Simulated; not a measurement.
Nudged elastic band, with input and output: C3H8GeO (part 2 of 2)

C3H8GeO, SMILES C[C]1(C)[O][GeH2]1; RKS B3LYP-D4/def2-SVP. It belongs to a series of runs on one base structure; here: band between the two ends.

Geometry of the input (Å):
```
C  -1.5016  -0.2633  -0.0723
C  -0.0018  -0.0572  -0.1339
C  0.8222  -1.2607  0.2766
O  0.4478  0.5759  -1.3186
Ge 0.7285  1.7315  0.1190
H  -1.8245  -0.5838  0.9302
H  -1.7831  -1.0513  -0.7949
H  -2.0491  0.6495  -0.3489
H  0.5575  -1.6057  1.2880
H  1.9002  -1.0456  0.2434
H  0.6263  -2.0857  -0.4329
H  2.2332  1.9717  0.3074
H  -0.1351  2.9900  -0.0485
```

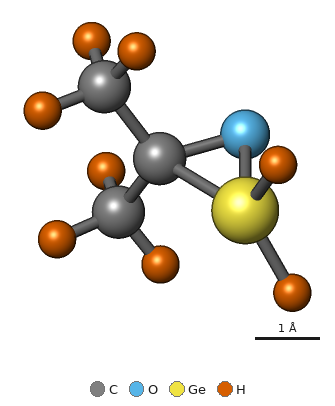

*The input geometry (ball-and-stick view, seen at a tilt). Sticks mark near contacts.*

```
Total energy: -61796.30291200 eV, -2270.9722449775 hartree
Atom 0 at    -1.510259    -0.232619     0.029881 Å, force    -0.000813     0.001931    -0.013431 eV/Å
Atom 1 at    -0.012615    -0.063298    -0.128888 Å, force     0.010660     0.006018     0.009199 eV/Å
Atom 2 at     0.826036    -1.278252     0.275644 Å, force    -0.006410    -0.005583    -0.006852 eV/Å
Atom 3 at     0.371891     0.522318    -1.364631 Å, force    -0.010949    -0.021131     0.001720 eV/Å
Atom 4 at     0.745817     1.728246     0.001788 Å, force     0.005613     0.025254     0.011966 eV/Å
Atom 5 at    -1.776153    -0.505899     1.062938 Å, force     0.003451     0.002115    -0.001349 eV/Å
Atom 6 at    -1.849664    -1.045223    -0.638996 Å, force    -0.003878     0.004447     0.000177 eV/Å
Atom 7 at    -2.057411     0.679829    -0.250166 Å, force     0.006137    -0.012575     0.005379 eV/Å
Atom 8 at     0.185101    -2.129136     0.557729 Å, force     0.003410     0.004910    -0.001408 eV/Å
Atom 9 at     1.505891    -1.082414     1.118231 Å, force    -0.007268     0.001361    -0.006303 eV/Å
Atom 10 at     1.435649    -1.576459    -0.591154 Å, force    -0.001112    -0.000404     0.003100 eV/Å
Atom 11 at     2.261899     1.951475     0.102213 Å, force    -0.001098     0.002044     0.000148 eV/Å
Atom 12 at    -0.105782     2.996629    -0.159788 Å, force     0.002258    -0.008388    -0.002346 eV/Å
Dipole moment:    -0.020477     0.035782     0.429970 e Å
this run last wrote the band of iteration 5 to [file]
```

The last band as extended XYZ (Å, eV, eV/Å):
```
13
Properties=species:S:1:pos:R:3:forces:R:3 image=0 energy=-61796.43437
C    -1.5016   -0.2633   -0.0723    0.0024   0.0046   0.0008
C    -0.0018   -0.0572   -0.1339   -0.0037  -0.0074  -0.0084
C     0.8222   -1.2607    0.2766    0.0034   0.0027   0.0007
O     0.4478    0.5759   -1.3186   -0.0013  -0.0027   0.0068
Ge    0.7285    1.7315    0.1190    0.0007   0.0019  -0.0015
H    -1.8245   -0.5838    0.9302   -0.0004   0.0006  -0.0005
H    -1.7831   -1.0513   -0.7949    0.0004   0.0012   0.0002
H    -2.0491    0.6495   -0.3489   -0.0014  -0.0020   0.0005
H     0.5575   -1.6057    1.2880    0.0004   0.0009  -0.0020
H     1.9002   -1.0456    0.2434   -0.0008  -0.0021   0.0010
H     0.6263   -2.0857   -0.4329   -0.0001   0.0016   0.0008
H     2.2332    1.9717    0.3074   -0.0001   0.0010   0.0006
H    -0.1351    2.9900   -0.0485    0.0005  -0.0004   0.0010
13
Properties=species:S:1:pos:R:3:forces:R:3 image=1 energy=-61796.42285
C    -1.5047   -0.2576   -0.0456    0.0046  -0.0105  -0.0094
C    -0.0048   -0.0583   -0.1288    0.0013   0.0138   0.0033
C     0.8233   -1.2641    0.2706   -0.0043  -0.0024   0.0001
O     0.4362    0.5644   -1.3226    0.0006  -0.0064   0.0046
Ge    0.7305    1.7335    0.0986   -0.0001   0.0040   0.0115
H    -1.8173   -0.5332    0.9735   -0.0006  -0.0032  -0.0075
H    -1.7992   -1.0745   -0.7299    0.0008   0.0005  -0.0077
H    -2.0506    0.6459   -0.3537    0.0001   0.0000  -0.0052
H     0.4389   -1.7348    1.1883    0.0196   0.0234   0.0181
H     1.8838   -1.0143    0.4201    0.0060  -0.0018  -0.0345
H     0.7715   -2.0033   -0.5493   -0.0267  -0.0180   0.0134
H     2.2386    1.9654    0.2718   -0.0017   0.0013   0.0093
H    -0.1258    2.9962   -0.0782    0.0003  -0.0008   0.0041
13
Properties=species:S:1:pos:R:3:forces:R:3 image=2 energy=-61796.39101
C    -1.5073   -0.2513   -0.0253    0.0125  -0.0236  -0.0119
C    -0.0070   -0.0596   -0.1244    0.0001   0.0256  -0.0006
C     0.8241   -1.2693    0.2706   -0.0166   0.0061   0.0015
O     0.4255    0.5529   -1.3279    0.0016  -0.0125   0.0163
Ge    0.7317    1.7354    0.0768    0.0001   0.0051   0.0184
H    -1.8092   -0.5146    1.0003   -0.0025  -0.0012  -0.0129
H    -1.8138   -1.0743   -0.6970    0.0016   0.0003  -0.0103
H    -2.0520    0.6519   -0.3358   -0.0036   0.0024  -0.0132
H     0.3355   -1.8582    1.0614    0.0262   0.0331   0.0422
H     1.8352   -1.0036    0.6112    0.0293   0.0032  -0.0539
H     0.9357   -1.9065   -0.6239   -0.0461  -0.0398   0.0010
H     2.2425    1.9619    0.2349   -0.0036   0.0027   0.0177
H    -0.1203    3.0005   -0.1061    0.0008  -0.0012   0.0057
13
Properties=species:S:1:pos:R:3:forces:R:3 image=3 energy=-61796.34995
C    -1.5092   -0.2449   -0.0088    0.0171  -0.0287  -0.0107
C    -0.0089   -0.0610   -0.1233    0.0016   0.0264  -0.0028
C     0.8251   -1.2745    0.2726   -0.0258   0.0156  -0.0018
O     0.4126    0.5432   -1.3364    0.0003  -0.0170   0.0223
Ge    0.7335    1.7355    0.0547    0.0008   0.0085   0.0205
H    -1.8004   -0.5088    1.0199   -0.0037   0.0007  -0.0134
H    -1.8265   -1.0659   -0.6780    0.0004   0.0005  -0.0096
H    -2.0535    0.6612   -0.3111   -0.0065   0.0048  -0.0159
H     0.2559   -1.9679    0.9099    0.0182   0.0267   0.0523
H     1.7539   -1.0128    0.7993    0.0429   0.0082  -0.0470
H     1.1081   -1.8006   -0.6540   -0.0423  -0.0480  -0.0177
H     2.2463    1.9596    0.1974   -0.0037   0.0034   0.0195
H    -0.1167    3.0022   -0.1274    0.0007  -0.0013   0.0042
13
Properties=species:S:1:pos:R:3:forces:R:3 image=4 energy=-61796.31582
C    -1.5102   -0.2390    0.0080    0.0030  -0.0022  -0.0128
C    -0.0109   -0.0620   -0.1252    0.0093   0.0129   0.0027
C     0.8258   -1.2775    0.2746   -0.0078   0.0047  -0.0159
O     0.3953    0.5340   -1.3485   -0.0061  -0.0192   0.0118
Ge    0.7379    1.7330    0.0311    0.0024   0.0248   0.0180
H    -1.7901   -0.5072    1.0387   -0.0018   0.0000  -0.0078
H    -1.8377   -1.0556   -0.6615   -0.0027  -0.0014  -0.0075
H    -2.0556    0.6707   -0.2835    0.0021  -0.0098  -0.0063
H     0.2057   -2.0593    0.7391   -0.0014   0.0091   0.0385
H     1.6423   -1.0402    0.9718    0.0298   0.0112  -0.0250
H     1.2782   -1.6890   -0.6418   -0.0262  -0.0272  -0.0113
H     2.2523    1.9566    0.1554   -0.0027   0.0026   0.0138
H    -0.1125    3.0008   -0.1433    0.0023  -0.0054   0.0017
13
Properties=species:S:1:pos:R:3:forces:R:3 image=5 energy=-61796.30265
C    -1.5103   -0.2326    0.0299   -0.0008   0.0019  -0.0134
C    -0.0126   -0.0633   -0.1289    0.0107   0.0060   0.0092
C     0.8260   -1.2783    0.2756   -0.0064  -0.0056  -0.0069
O     0.3719    0.5223   -1.3646   -0.0109  -0.0211   0.0017
Ge    0.7458    1.7282    0.0018    0.0056   0.0253   0.0120
H    -1.7762   -0.5059    1.0629    0.0035   0.0021  -0.0013
H    -1.8497   -1.0452   -0.6390   -0.0039   0.0044   0.0002
H    -2.0574    0.6798   -0.2502    0.0061  -0.0126   0.0054
H     0.1851   -2.1291    0.5577    0.0034   0.0049  -0.0014
H     1.5059   -1.0824    1.1182   -0.0073   0.0014  -0.0063
H     1.4356   -1.5765   -0.5912   -0.0011  -0.0004   0.0031
H     2.2619    1.9515    0.1022   -0.0011   0.0020   0.0001
H    -0.1058    2.9966   -0.1598    0.0023  -0.0084  -0.0023
13
Properties=species:S:1:pos:R:3:forces:R:3 image=6 energy=-61796.31582
C    -1.5088   -0.2297    0.0390    0.0008   0.0093  -0.0032
C    -0.0124   -0.0648   -0.1335    0.0122   0.0079   0.0095
C     0.8250   -1.2772    0.2755   -0.0041  -0.0009  -0.0139
O     0.3597    0.5170   -1.3744   -0.0162  -0.0204   0.0015
Ge    0.7522    1.7233   -0.0103    0.0056   0.0203  -0.0025
H    -1.7672   -0.5144    1.0709    0.0051   0.0019   0.0045
H    -1.8546   -1.0339   -0.6367   -0.0070   0.0052   0.0039
H    -2.0561    0.6869   -0.2272    0.0071  -0.0152   0.0138
H     0.1963   -2.1790    0.3604   -0.0021  -0.0134  -0.0370
H     1.3413   -1.1440    1.2377   -0.0338  -0.0053   0.0236
H     1.5817   -1.4594   -0.5017    0.0259   0.0215   0.0168
H     2.2682    1.9510    0.0750    0.0006   0.0012  -0.0126
H    -0.1050    2.9893   -0.1599    0.0059  -0.0120  -0.0044
13
Properties=species:S:1:pos:R:3:forces:R:3 image=7 energy=-61796.34976
C    -1.5072   -0.2287    0.0467    0.0059   0.0083   0.0049
C    -0.0121   -0.0662   -0.1371    0.0134   0.0088   0.0090
C     0.8234   -1.2742    0.2746   -0.0022   0.0073  -0.0207
O     0.3508    0.5120   -1.3815   -0.0188  -0.0193   0.0061
Ge    0.7588    1.7185   -0.0191    0.0061   0.0122  -0.0111
H    -1.7589   -0.5252    1.0769    0.0056   0.0019   0.0081
H    -1.8584   -1.0240   -0.6364   -0.0095   0.0042   0.0066
H    -2.0549    0.6916   -0.2055    0.0067  -0.0138   0.0167
H     0.2408   -2.2045    0.1610    0.0073  -0.0153  -0.0609
H     1.1610   -1.2214    1.3205   -0.0563  -0.0157   0.0292
H     1.7055   -1.3447   -0.3780    0.0322   0.0327   0.0389
H     2.2747    1.9501    0.0515    0.0028  -0.0002  -0.0204
H    -0.1032    2.9820   -0.1589    0.0067  -0.0110  -0.0065
13
Properties=species:S:1:pos:R:3:forces:R:3 image=8 energy=-61796.39082
C    -1.5060   -0.2295    0.0539    0.0126  -0.0022   0.0064
C    -0.0121   -0.0668   -0.1388    0.0123   0.0115   0.0094
C     0.8219   -1.2699    0.2729   -0.0018   0.0069  -0.0205
O     0.3450    0.5078   -1.3852   -0.0164  -0.0153   0.0137
Ge    0.7644    1.7153   -0.0248    0.0042   0.0040  -0.0132
H    -1.7516   -0.5350    1.0829    0.0047   0.0037   0.0079
H    -1.8618   -1.0178   -0.6348   -0.0106   0.0022   0.0080
H    -2.0545    0.6930   -0.1868    0.0032  -0.0074   0.0127
H     0.3175   -2.2037   -0.0337    0.0208  -0.0017  -0.0570
H     0.9751   -1.3150    1.3620   -0.0560  -0.0219   0.0119
H     1.8018   -1.2379   -0.2251    0.0178   0.0278   0.0492
H     2.2807    1.9474    0.0319    0.0036  -0.0015  -0.0201
H    -0.1000    2.9773   -0.1596    0.0054  -0.0059  -0.0083
13
Properties=species:S:1:pos:R:3:forces:R:3 image=9 energy=-61796.42278
C    -1.5058   -0.2313    0.0619    0.0117  -0.0066   0.0022
C    -0.0129   -0.0661   -0.1371    0.0077   0.0133   0.0095
C     0.8211   -1.2659    0.2696   -0.0037  -0.0016  -0.0106
O     0.3415    0.5051   -1.3844   -0.0099  -0.0081   0.0132
Ge    0.7675    1.7150   -0.0277    0.0016   0.0009  -0.0088
H    -1.7464   -0.5337    1.0928    0.0026   0.0046   0.0047
H    -1.8650   -1.0210   -0.6233   -0.0083  -0.0010   0.0059
H    -2.0559    0.6901   -0.1785    0.0006  -0.0029   0.0049
H     0.4234   -2.1746   -0.2182    0.0176   0.0056  -0.0320
H     0.7963   -1.4271    1.3584   -0.0306  -0.0163  -0.0011
H     1.8658   -1.1454   -0.0515    0.0053   0.0145   0.0308
H     2.2851    1.9419    0.0183    0.0014  -0.0011  -0.0115
H    -0.0944    2.9781   -0.1655    0.0040  -0.0013  -0.0071
13
Properties=species:S:1:pos:R:3:forces:R:3 image=10 energy=-61796.43437
C    -1.5069   -0.2332    0.0717    0.0014   0.0006  -0.0022
C    -0.0149   -0.0636   -0.1307    0.0025  -0.0001   0.0014
C     0.8207   -1.2648    0.2626   -0.0017  -0.0007  -0.0018
O     0.3401    0.5059   -1.3773   -0.0018  -0.0027  -0.0022
Ge    0.7670    1.7189   -0.0252    0.0006  -0.0023  -0.0018
H    -1.7457   -0.5006    1.1125    0.0000   0.0001   0.0023
H    -1.8654   -1.0467   -0.5855    0.0007  -0.0001  -0.0006
H    -2.0601    0.6779   -0.1988   -0.0009   0.0010   0.0004
H     0.5481   -2.1164   -0.3876    0.0005   0.0009   0.0013
H     0.6404   -1.5581    1.3083   -0.0008   0.0011  -0.0009
H     1.8952   -1.0754    0.1252    0.0004   0.0007   0.0006
H     2.2866    1.9344    0.0177    0.0005   0.0005   0.0016
H    -0.0847    2.9871   -0.1782   -0.0013   0.0011   0.0018
```

Key numbers:

| quantity | value |
| --- | --- |
| outcome | converged |
| highest image above the start | 0.132 eV |
| highest image above the end | 0.132 eV |
| wall time | 2.9 min (CPU time 5.5 min) |
| peak memory | 0.35 GiB |

Remarks:

Whether the highest image is a saddle point, and of what order, was not checked.

Hardware used: 2 threads of Intel Xeon Platinum 8488C (Sapphire Rapids). The host was shared with other jobs. The program was a development build.
